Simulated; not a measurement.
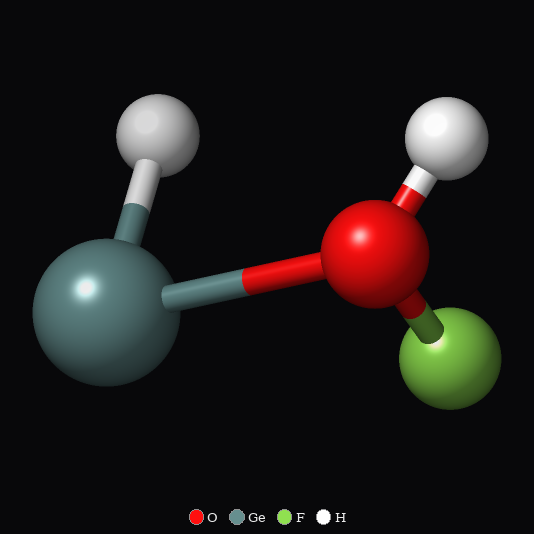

The species has charge +1 and is a spin singlet. Computed geometry: PBE0-D4/def2-TZVP optimisation. No frequency run is at hand to confirm it as a minimum. Level of theory: RKS PBE0-D4/def2-TZVPP.

Question: What is the HOMO energy (Kohn–Sham orbital)?

Answer: −13.93 eV.

Question: What is the LUMO energy (Kohn–Sham orbital)?

Answer: −9.10 eV.

The PBE0-D4/def2-TZVPP run behind this (5 atoms in its input) took 1.8 s of wall time on 2 threads of Arm Neoverse V2. The host was shared, and the program was a development build.
